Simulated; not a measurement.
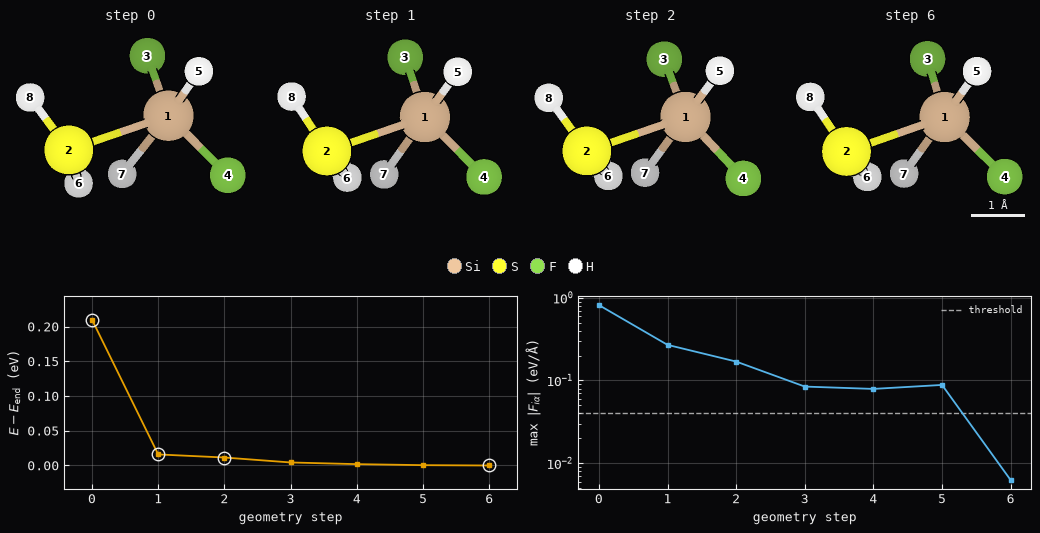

Frames of a constrained relaxation of SiH4SF2, marked on the history of the run. The picture is a ball-and-stick view, seen at a tilt.

The reaction that was planned forms Si1–H7, S2–H6 and breaks Si1–S2, H6–H7 (atoms numbered from 1 in input order).

All numbers below come from an electronic-structure code, RKS PBE0-D4/def2-SVP.

The input:
```yaml
crystal:
  periodic: [false, false, false]
  atoms:
    - {symbol: Si, position_ang: [-0.492800, 0.322900, 0.489100]}
    - {symbol: S, position_ang: [1.662100, -0.056200, -0.327300]}
    - {symbol: F, position_ang: [-1.237200, -1.089900, 0.698500]}
    - {symbol: F, position_ang: [-1.061900, 1.776000, 0.109900]}
    - {symbol: H, position_ang: [-0.126900, 0.585000, 1.872700]}
    - {symbol: H, position_ang: [0.400700, -0.146900, -1.441100]}
    - {symbol: H, position_ang: [-0.753400, -0.026600, -1.294200]}
    - {symbol: H, position_ang: [1.609400, -1.364200, -0.107500]}
basis:
  gaussian: {orbitals: def2-SVP}
hamiltonian: {xc: pbe0, dispersion: d4}
relax: {f_tol: 0.04, max_steps: 150, escape_saddle: false, constraints: [{distance: [0, 6]}, {distance: [1, 5]}, {distance: [0, 1]}, {distance: [5, 6]}]}
```

Launched with:
```bash
dft run in.yaml --threads 4 --pin off --events-out ev --progress --plain --max-ram 9574MiB
```

Q: Describe the path.

A: The atom that moves furthest after the best rigid fit is H6 (0.21 Å). By element the largest moves are H 0.21 Å, S 0.09 Å, Si 0.08 Å, F 0.08 Å. Some distances before and after: Si1–H5 1.455 → 1.483 Å, S2–H8 1.327 → 1.354 Å, Si1–F3 1.611 → 1.622 Å. Among the angles between lasting bonds that change: Si1–S2–H6 63.2° → 53.4°, F3–Si1–F4 131.3° → 125.2°, S2–Si1–F3 109.2° → 113.5°. After 6 geometry steps the energy has fallen by 0.210 eV. Largest force component left free by the constraints: 0.82 eV/Å at the start, 0.0063 eV/Å at the end. From step 0 to 1: H6 moves most (0.21 Å), energy −0.194 eV. From step 1 to 2: H8 moves most (0.06 Å), energy −0.004 eV. From step 2 to 6: F3 moves most (0.07 Å), energy −0.011 eV.

```csv
step,"E − E(0), eV","largest force component, eV/Å"
0,0.0000,0.8154
1,-0.1941,0.2694
2,-0.1986,0.1693
3,-0.2057,0.0844
4,-0.2081,0.0791
5,-0.2096,0.0884
6,-0.2101,0.0063
```

The PBE0-D4/def2-SVP run behind this (8 atoms in its input) took 7 s on 4 threads of Arm Neoverse V2. The host was shared, so the time is rough. The program was a development build.
